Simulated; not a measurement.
## Single-point calculation of Ga

The run: single-point calculation of Ga (3 atoms in the cell). Method and program: DFT, PBE, plane waves, norm-conserving potentials, no spin polarisation.

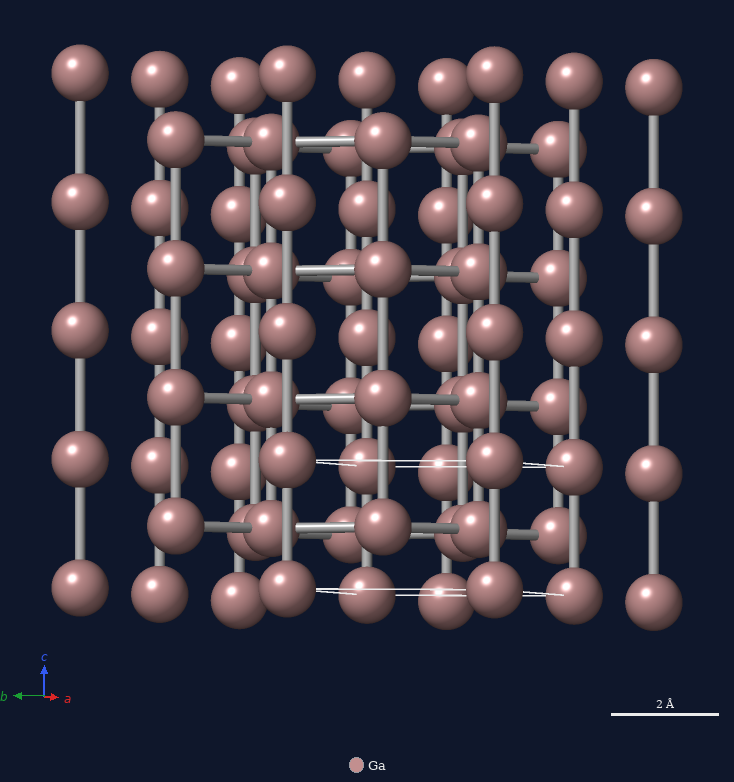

Fig. 1: The structure as given in the input (ball-and-stick view of the cell of the calculation, repeated 2 × 2 × 4, seen at an oblique angle).

Input:
```yaml
crystal:
  lattice:
    - [3.90797882, 0.0, 0.0]
    - [-1.95398941, 3.3844089355, 0.0]
    - [0.0, 0.0, 2.4071006177]
  atoms:
    - { symbol: Ga, position: [0.0, 0.0, 0.0] }
    - { symbol: Ga, position: [0.3333333333, 0.6666666667, 0.5] }
    - { symbol: Ga, position: [0.6666666667, 0.3333333333, 0.5] }
kpoints:
  mp_grid: { grid: [4, 4, 5] }
scf:
  occupations: { method: fermi_dirac, width: 0.05 }
hamiltonian:
  xc: pbe
  pseudopotentials: { kind: nc }
output:
  forces: true
  stress: true
  eigenvalues: true
basis:
  ecutwfc: "450 eV"
```

Run on 1 thread of Arm Neoverse N1, 24 GiB of memory available, shared host.

Run as:
```bash
dft run input.yaml --threads 1 --pin off --max-ram 3072MiB --backend cpu --events-out ev --progress --plain --runs-dir out
```

Log:
```
Warning: basis.ecutwfc = 450 eV is below the records' recommended 1088.45545 eV, and the density's cutoff is lower with it unless basis.ecutrho_ratio is high enough to keep the records' density cutoff: compare with a run at a higher cutoff
Engine: dft, aarch64-unknown-linux-gnu
Pseudopotentials: kind: nc
Pseudopotential: Ga, nc, valence charge 13, recommended cutoff 1088.45545 eV (normal), Ga.nc.paw
Functional definition: PBE
  parameter kappa = 0.804
  parameter beta = 0.06672455060314922
  exchange = pbe_x(kappa = kappa, mu = beta*pi^2/3)
  correlation = pbe_c(beta = beta)
Crystal: 3 atoms, lattice volume = 31.837 Å³
Basis set: ecut = 450 eV, 681 PW (Γ), exchange–correlation on 60×60×36 points (8 copies of the dense FFT grid, shifted against one another)
Bands: 24, of which v1, the nominal top of the filled ones, is band 20 counted from 1 (19 counted from 0)
Symmetry: 24 space group operations
Space group: P6/mmm (ITA 191), of the structure as read, at distance tolerance 3.2e-5 Å
k-points: 12 of 80
Non-local potential: Ga, projectors of the file, l = 0: 2, l = 1: 2, l = 2: 2
Initial density: superposition of atomic densities (chi_scale 0.1, normalization cell)
Initial wavefunctions: pseudopotential atomic-orbital guess
Functional: x = pbe(κ = 0.804, μ = 0.2195149727645171), c = pbe(β = 0.06672455060314922)
SCF iter   1: F=—  HF=-6037.786068 eV  |F-HF|=—  |Δ(HF+E_count)|=         —  Δρ=9.83e-1  dr2=9.70e1  ethr=3.10e-3  ⟨swp⟩=6.5  Hψ=1481  notcnv=0
preconditioner: auto → none  [metal: Δε(μ)=0.029 eV  Ē_g=14.952 eV  σ=0.050 eV  W_gap=0.14  n_scr=8 (ndim 8)  ℏωp=41.1 eV  f_vac=0.000  D(μ)=0.80/eV (n_scr^D=6)  sad-step TF]
SCF iter   2: F=—  HF=-5999.387896 eV  |F-HF|=—  |Δ(HF+E_count)|=    3.84e1  Δρ=4.71e-1  dr2=2.00e1  ethr=3.10e-3  ⟨swp⟩=3.2  Hψ=744  notcnv=0  defer=2
SCF iter   3: F=—  HF=-5988.474494 eV  |F-HF|=—  |Δ(HF+E_count)|=    1.09e1  Δρ=4.32e-2  dr2=2.39e-1  ethr=3.10e-3  ⟨swp⟩=3.0  Hψ=715  notcnv=0  defer=2
SCF iter   4: F=—  HF=-5988.345752 eV  |F-HF|=—  |Δ(HF+E_count)|=   1.29e-1  Δρ=9.76e-3  dr2=4.78e-3  ethr=6.14e-4  ⟨swp⟩=2.1  Hψ=654  notcnv=0  defer=3
SCF iter   5: F=—  HF=-5988.346355 eV  |F-HF|=—  |Δ(HF+E_count)|=   6.03e-4  Δρ=1.75e-3  dr2=1.38e-3  ethr=1.23e-5  ⟨swp⟩=2.2  Hψ=534  notcnv=0  defer=3
SCF iter   6: F=—  HF=-5988.345766 eV  |F-HF|=—  |Δ(HF+E_count)|=   5.89e-4  Δρ=4.42e-4  dr2=3.12e-5  ethr=3.55e-6  ⟨swp⟩=2.3  Hψ=446  notcnv=0  defer=3
SCF iter   7: F=—  HF=-5988.344334 eV  |F-HF|=—  |Δ(HF+E_count)|=   1.43e-3  Δρ=1.05e-4  dr2=1.89e-6  ethr=8.00e-8  ⟨swp⟩=2.0  Hψ=521  notcnv=0  defer=3
SCF iter   8: F=-5988.344333 eV  HF=-5988.344333 eV  |F-HF|=7.08e-9  |Δ(HF+E_count)|=   7.90e-7  Δρ=9.21e-6  dr2=1.20e-8  ethr=2.56e-10  ⟨swp⟩=7.2  Hψ=1758  notcnv=0
SCF 1 converged in 8 iterations: F = -5988.344333 eV  dr2 = 1.20e-8
SCF converged after 8 iterations
Free energy (F): -5988.344333 eV
Harris-Foulkes:  -5988.344333 eV  (|F-HF|=7.08e-9)
Internal energy: -5988.334603 eV  (E = F + TS)
E sigma→0 (E₀):  -5988.339468 eV
Entropy (-TS):   -0.009730 eV (-3.243 meV/atom)
Fermi energy:    23.190773 eV
--- Per-component energies (eV) ---
  E_band       = 309.326690
  E_kinetic    = 4370.336850
  E_local      = -3055.766721  (includes V_loc(G=0)·N_el)
  E_nonlocal   = -1796.263015
  E_hartree    = 914.600563
  E_xc         = -1631.935112
  E_vxc        = -1038.177603  (∫ρ·V_xc dr)
  E_ewald      = -4789.307167
  E_smearing   = -0.009730  (= −TS)
  E_closure    = -0.000000  (closes the sum)
  Σ components = -5988.344333   (vs F -5988.344333, Δ=0.00e0)
--- Forces (eV/Å), atoms counted from 1 ---
  atom   1  Ga     0.00000000     0.00000000     0.00000000
  atom   2  Ga     0.00000000    -0.00000000     0.00000000
  atom   3  Ga     0.00000000     0.00000000     0.00000000
  max |Σ_I F_I| component: 1.85e-17 eV/Å
--- Stress (GPa, compression-positive) ---
      111.862558      -0.000000       0.000000
        0.000000     111.862558       0.000000
        0.000000       0.000000      85.323412
  P = ⅓ Tr σ = 103.0162 GPa (1030.162 kbar)
--- Band table (eV; the first three rows and the last of 12) ---
  k-point 0: bands = ["4.6401", "4.6401", "4.6570", "4.9801", "5.2673", "5.2673", "5.6307", "5.6307", "5.6469", "5.6469", "5.6929", "5.6929", "5.8718", "6.8526", "6.8526", "6.9288", "20.2832", "20.2832", "20.3738", "20.3738", "20.6658", "20.9487", "30.6186", "38.5070"]
  k-point 1: bands = ["4.5959", "4.5959", "4.6395", "4.6395", "4.9637", "5.3430", "5.3430", "5.4330", "5.4330", "5.4665", "5.6936", "6.9452", "6.9452", "7.0519", "7.2953", "7.2953", "21.3488", "21.4668", "21.4668", "21.6210", "21.6210", "21.6399", "24.1518", "36.7466"]
  k-point 2: bands = ["3.4615", "3.4615", "3.6038", "3.6038", "4.8114", "5.3001", "5.4731", "5.4731", "5.9327", "6.0064", "6.0064", "6.8286", "6.8286", "7.2647", "7.2647", "10.7264", "16.4210", "23.7005", "23.7803", "23.7803", "23.8222", "24.9959", "24.9959", "29.3470"]
  k-point 11: bands = ["3.9601", "4.1181", "4.3665", "4.8026", "4.8637", "5.2757", "5.3637", "5.5613", "5.8421", "6.1023", "6.1070", "6.4816", "6.4930", "6.7482", "6.9829", "13.2772", "16.6108", "16.9516", "19.2777", "22.4299", "22.4746", "26.8929", "27.3050", "32.2034"]
```

Summary:

| quantity | value |
| --- | --- |
| outcome | converged |
| space group (tolerance 0.01 Å) | P6/mmm (191) |
| electrons treated | 39 |
| free energy | −5988.3443 eV |
| Fermi energy | 23.191 eV |
| pressure | 103.02 GPa |
| largest force (length of the vector) | under 0.001 eV/Å |
| wall time | 1.2 s |
| peak memory | 0.2 GiB |

Notes:

Settings chosen away from the usual ones: basis.ecutwfc = "450 eV", kpoints.mp_grid.grid = [4, 4, 5]. These settings are looser than, or depart from, a standard set-up, so the numbers are not reference values for this system. Warnings of the run: the cutoff is below the recommended one.
